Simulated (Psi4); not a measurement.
# Single-point calculation, with input and output: C$_{2}$H$_{6}$B (part 1 of 2)

C$_{2}$H$_{6}$B, multiplicity 2, SMILES [BH]CC, computed with PBE/def2-QZVPD, UKS (Psi4 1.11).

The geometry comes from this level: PBE0-D4/def2-TZVP.

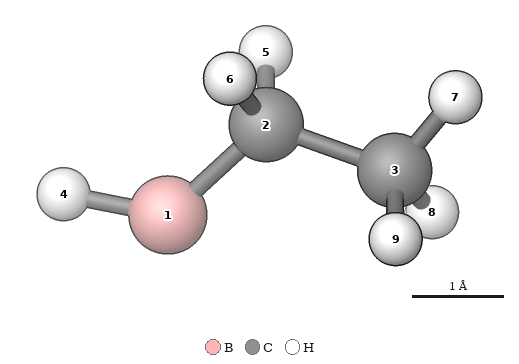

Fig. 1: The input geometry (ball-and-stick view, seen at a tilt; atoms are numbered from 1 in the order of the input).

## Input file (run.py)
```python
import psi4

psi4.set_memory(1600000000)
psi4.set_num_threads(1)
psi4.set_output_file('run.log', False)

mol = psi4.geometry("""
0 2
B     -1.415300     0.517300    -0.623600
C      0.077500     0.346900    -0.300600
C      0.504700    -0.731500     0.688600
H     -1.915600     1.307200    -1.370300
H      0.580700     0.211000    -1.273200
H      0.428600     1.341200     0.024500
H      1.588300    -0.746200     0.828800
H      0.197300    -1.721000     0.344100
H      0.042200    -0.571000     1.664600
symmetry c1
""")

psi4.set_options({
    'basis': 'def2-QZVPD',
    'reference': 'uks',
    'puream': True,
    'scf_type': 'df',
    'dft_radial_points': 99,
    'dft_spherical_points': 590,
    'maxiter': 100,
})

result, w = psi4.energy('pbe', return_wfn=True)
print('E =', round(result, 9))
for k, v in sorted(psi4.core.scalar_variables().items()):
    print(f'{k:45s} {v:18.10f}')
```

Hardware: 1 thread of AMD EPYC (Zen 3), 24 GiB of memory available, shared host.

Launch command:
```bash
python run.py
```

## The program's output
```
:09:20:41,10 INFO     [psi4.driver.driver:534] Return energy(): -104.45704067429749

    h
    h
    h

    -----------------------------------------------------------------------

    Memory:     1.5 GiB
    Threads:    1
                ecpint, einsums, f̶o̶r̶t̶e̶, gauxc, gcp, g̶d̶m̶a̶, geometric, g̶p̶u̶_̶d̶f̶c̶c̶,
                i̶n̶t̶e̶g̶r̶a̶t̶o̶r̶x̶x̶, i̶p̶i̶, libefp, m̶d̶i̶, m̶p̶2̶d̶, m̶r̶c̶c̶, ooo,
                o̶p̶e̶n̶f̶e̶r̶m̶i̶o̶n̶p̶s̶i̶4̶, pcmsolver, p̶s̶i̶4̶f̶o̶c̶k̶c̶i̶, p̶s̶i̶x̶a̶s̶,
                p̶y̶e̶i̶n̶s̶u̶m̶s̶, r̶e̶s̶p̶, s̶i̶m̶i̶n̶t̶, s̶n̶s̶m̶p̶2̶,
                v̶2̶r̶d̶m̶_̶c̶a̶s̶s̶c̶f̶

   => Loading Basis Set <=

    Name: DEF2-QZVPD
    Role: ORBITAL
    Keyword: BASIS

         ---------------------------------------------------------
                                   SCF
                              UKS Reference
                        1 Threads,   1525 MiB Core
         ---------------------------------------------------------

  ==> Geometry <==

    Molecular point group: c1
    Full point group: C1

    Geometry (in Angstrom), charge = 0, multiplicity = 2:

       Center              X                  Y                   Z               Mass
    ------------   -----------------  -----------------  -----------------  -----------------
         B           -1.228571838713     0.495385810924    -0.575149574452    11.009305360000
         C            0.264228161287     0.324985810924    -0.252149574452    12.000000000000
         C            0.691428161287    -0.753414189076     0.737050425548    12.000000000000
         H           -1.728871838713     1.285285810924    -1.321849574452     1.007825032230
         H            0.767428161287     0.189085810924    -1.224749574452     1.007825032230
         H            0.615328161287     1.319285810924     0.072950425548     1.007825032230
         H            1.775028161287    -0.768114189076     0.877250425548     1.007825032230
         H            0.384028161287    -1.742914189076     0.392550425548     1.007825032230
         H            0.228928161287    -0.592914189076     1.713050425548     1.007825032230

  Running in c1 symmetry.

  Rotational constants: A =      1.36494  B =      0.29265  C =      0.26410 [cm^-1]
  Rotational constants: A =  40919.81819  B =   8773.41263  C =   7917.37755 [MHz]
  Nuclear repulsion =   63.154065235926765

  Charge       = 0
  Multiplicity = 2
  Electrons    = 23
  Nalpha       = 12
  Nbeta        = 11

  ==> Algorithm <==

  SCF Algorithm Type is DF.
  DIIS enabled.
  MOM disabled.
  Fractional occupation disabled.
  Guess Type is SAD.
  Energy threshold   = 1.00e-06
  Density threshold  = 1.00e-06
  Integral threshold = 1.00e-12

  ==> Primary Basis <==

  Basis Set: DEF2-QZVPD
    Blend: DEF2-QZVPD
    Number of shells: 123
    Number of basis functions: 387
    Number of Cartesian functions: 465
    Spherical Harmonics?: true
    Max angular momentum: 4

  ==> DFT Potential <==

   => LibXC <=

    Version 7.1.2

   => Composite Functional: PBE <=

    PBE GGA Exchange-Correlation Functional

    Deriv               =              1
    GGA                 =           TRUE
    Meta                =          FALSE

    Exchange Hybrid     =          FALSE
    MP2 Hybrid          =          FALSE

   => Exchange Functionals <=

    1.0000     XC_GGA_X_PBE

   => Correlation Functionals <=

    1.0000     XC_GGA_C_PBE

   => LibXC Density Thresholds  <==

    XC_GGA_C_PBE:  1.00E-12
    XC_GGA_X_PBE:  1.00E-15

   => Molecular Quadrature <=

    Radial Scheme          =       TREUTLER
    Pruning Scheme         =           NONE
    Nuclear Scheme         =       TREUTLER

    Blocking Scheme        =         OCTREE
    BS radius alpha        =              1
    Pruning alpha          =              1
    Radial Points          =             99
    Spherical Points       =            590
    Total Points           =         501568
    Total Blocks           =           3558
    Max Points             =            256
    Max Functions          =            375
    Weights Tolerance      =       1.00E-15

   => Loading Basis Set <=

    Name: (DEF2-QZVPD AUX)
    Role: JKFIT
    Keyword: DF_BASIS_SCF

  ==> Integral Setup <==

  DFHelper Memory: AOs need 0.394 GiB; user supplied 0.394 GiB.
  SCF_SUBTYPE=INCORE selected. In-core MEM_DF algorithm will be used.
  Using in-core AOs.

  ==> MemDFJK: Density-Fitted J/K Matrices <==

    J tasked:                   Yes
    K tasked:                    No
    wK tasked:                   No
    Memory [MiB]:               403
    Algorithm:                 Core
    Schwarz Cutoff:           1E-12
    Mask sparsity (%):       2.5199
    Fitting Condition:        1E-10

   => Auxiliary Basis Set <=

  Basis Set: (DEF2-QZVPD AUX)
    Blend: DEF2-UNIVERSAL-JKFIT
    Number of shells: 111
    Number of basis functions: 333
    Number of Cartesian functions: 387
    Spherical Harmonics?: true
    Max angular momentum: 4

  Cached 14.3% of DFT collocation blocks in 0.626 [GiB].

  Minimum eigenvalue in the overlap matrix is 4.6361000751E-07.
  Reciprocal condition number of the overlap matrix is 3.2194764756E-08.
    Using symmetric orthogonalization.

  ==> Pre-Iterations <==

  SCF Guess: Superposition of Atomic Densities via on-the-fly atomic UHF (no occupation information).

   -------------------------
    Irrep   Nso     Nmo
   -------------------------
     A        387     387
   -------------------------
    Total     387     387
   -------------------------

  ==> Iterations <==

                           Total Energy        Delta E     RMS |[F,P]|

   @DF-UKS iter SAD:  -103.77231393784407   -1.03772e+02   0.00000e+00
   @DF-UKS iter   1:  -103.84957369508587   -7.72598e-02   2.80077e-03 ADIIS/DIIS
   @DF-UKS iter   2:  -101.73406670923700    2.11551e+00   4.94722e-03 ADIIS/DIIS
   @DF-UKS iter   3:  -104.40965055117940   -2.67558e+00   6.72338e-04 ADIIS/DIIS
   @DF-UKS iter   4:  -104.44360710521710   -3.39566e-02   3.59991e-04 ADIIS/DIIS
   @DF-UKS iter   5:  -104.45620238361043   -1.25953e-02   9.46039e-05 DIIS
   @DF-UKS iter   6:  -104.45701283536116   -8.10452e-04   1.82448e-05 DIIS
   @DF-UKS iter   7:  -104.45703678802138   -2.39527e-05   7.34716e-06 DIIS
   @DF-UKS iter   8:  -104.45704010657920   -3.31856e-06   2.69112e-06 DIIS
   @DF-UKS iter   9:  -104.45704067429749   -5.67718e-07   4.29070e-07 DIIS
  Energy and wave function converged.

  ==> Post-Iterations <==

   Electrons on quadrature grid:
      Nalpha   =   11.9999999640 ; deviation = -3.599e-08
      Nbeta    =   10.9999999401 ; deviation = -5.993e-08
      Ntotal   =   22.9999999041 ; deviation = -9.592e-08

   @Spin Contamination Metric:   1.977042906E-03
   @S^2 Expected:                7.500000000E-01
   @S^2 Observed:                7.519770429E-01
   @S   Expected:                5.000000000E-01
   @S   Observed:                5.000000000E-01

    Orbital Energies [Eh]
    ---------------------

    Alpha Occupied:

       1A     -9.884331     2A     -9.878286     3A     -6.534942
       4A     -0.696981     5A     -0.572967     6A     -0.423757
       7A     -0.403946     8A     -0.380274     9A     -0.334017
      10A     -0.314472    11A     -0.291063    12A     -0.156354

    Alpha Virtual:

      13A     -0.095799    14A     -0.011913    15A      0.012778
      16A      0.015653    17A      0.028597    18A      0.045306
      19A      0.063343    20A      0.065051    21A      0.066801
      22A      0.090667    23A      0.093008    24A      0.103414
      25A      0.112790    26A      0.123673    27A      0.125642
      28A      0.133655    29A      0.142438    30A      0.145396
      31A      0.160648    32A      0.166475    33A      0.179520
      34A      0.189102    35A      0.203785    36A      0.211953
      37A      0.223603    38A      0.225479    39A      0.236553
      40A      0.243345    41A      0.255956    42A      0.258637
      43A      0.273678    44A      0.276601    45A      0.281958
      46A      0.285149    47A      0.299505    48A      0.307034
      49A      0.313057    50A      0.314291    51A      0.318730
      52A      0.324829    53A      0.328608    54A      0.336930
      55A      0.341744    56A      0.362732    57A      0.366442
      58A      0.379463    59A      0.387055    60A      0.388923
      61A      0.400765    62A      0.410368    63A      0.411699
      64A      0.424542    65A      0.433473    66A      0.448438
      67A      0.471603    68A      0.483111    69A      0.487420
      70A      0.503620    71A      0.506528    72A      0.529578
      73A      0.541027    74A      0.545393    75A      0.546324
      76A      0.548950    77A      0.599828    78A      0.626985
      79A      0.633159    80A      0.637503    81A      0.649873
      82A      0.676822    83A      0.696655    84A      0.699222
      85A      0.722967    86A      0.743809    87A      0.779682
      88A      0.802028    89A      0.805183    90A      0.818470
      91A      0.824527    92A      0.829554    93A      0.837224
      94A      0.850872    95A      0.855958    96A      0.890975
      97A      0.924659    98A      0.924908    99A      0.945479
     100A      0.954920   101A      0.963360   102A      0.982554
     103A      1.019862   104A      1.048534   105A      1.054105
     106A      1.068509   107A      1.104010   108A      1.110391
     109A      1.153720   110A      1.163626   111A      1.215891
     112A      1.218485   113A      1.234215   114A      1.246601
     115A      1.250521   116A      1.265138   117A      1.298647
     118A      1.336847   119A      1.362473   120A      1.374962
     121A      1.375164   122A      1.392484   123A      1.418208
     124A      1.427437   125A      1.437278   126A      1.451459
     127A      1.466243   128A      1.469609   129A      1.497690
     130A      1.525346   131A      1.542055   132A      1.590564
     133A      1.670037   134A      1.712546   135A      1.775042
     136A      1.824072   137A      1.826245   138A      1.880829
     139A      1.899439   140A      1.900617   141A      1.926780
     142A      1.992868   143A      1.993040   144A      2.022615
     145A      2.031505   146A      2.048709   147A      2.073429
     148A      2.084621   149A      2.097832   150A      2.105685
     151A      2.127404   152A      2.133221   153A      2.158462
     154A      2.171781   155A      2.174163   156A      2.192580
     157A      2.219438   158A      2.253952   159A      2.272622
     160A      2.285907   161A      2.316436   162A      2.418375
     163A      2.421374   164A      2.424628   165A      2.428706
     166A      2.509440   167A      2.512407   168A      2.547700
     169A      2.547978   170A      2.584098   171A      2.625149
     172A      2.649190   173A      2.664667   174A      2.698962
     175A      2.711879   176A      2.736906   177A      2.748183
     178A      2.801076   179A      2.826546   180A      2.833331
     181A      2.863358   182A      2.871852   183A      2.886111
     184A      2.888786   185A      2.916433   186A      2.932218
     187A      2.951255   188A      2.999496   189A      3.023060
     190A      3.028395   191A      3.054416   192A      3.057747
     193A      3.084945   194A      3.123106   195A      3.125683
     196A      3.202174   197A      3.237180   198A      3.262572
     199A      3.289205   200A      3.302038   201A      3.336199
     202A      3.366285   203A      3.397643   204A      3.431707
     205A      3.465939   206A      3.502968   207A      3.510631
     208A      3.576006   209A      3.582541   210A      3.602012
     211A      3.624513   212A      3.633561   213A      3.656449
     214A      3.726722   215A      3.728119   216A      3.745955
     217A      3.751307   218A      3.813341   219A      3.846857
     220A      3.867364   221A      3.883254   222A      3.934710
     223A      3.955056   224A      3.968962   225A      4.036256
     226A      4.112463   227A      4.158399   228A      4.169720
     229A      4.222025   230A      4.241553   231A      4.294090
     232A      4.348782   233A      4.399041   234A      4.495487
     235A      4.578687   236A      4.627103   237A      4.659576
     238A      4.720012   239A      4.769575   240A      5.090641
     241A      5.149445   242A      5.174573   243A      5.232281
     244A      5.350122   245A      5.354745   246A      5.469178
     247A      5.472321   248A      5.561381   249A      5.615934
     250A      5.657688   251A      5.687988   252A      5.735907
     253A      5.770816   254A      5.799193   255A      5.831019
     256A      5.832269   257A      5.845354   258A      5.881259
     259A      5.884662   260A      5.892733   261A      5.937159
     262A      5.965203   263A      5.999244   264A      6.043163
```

Cost: the Psi4 run behind this (9 atoms in its input) needed 3 min on one thread of AMD EPYC 7B13 (Zen 3). The machine was shared with other jobs.
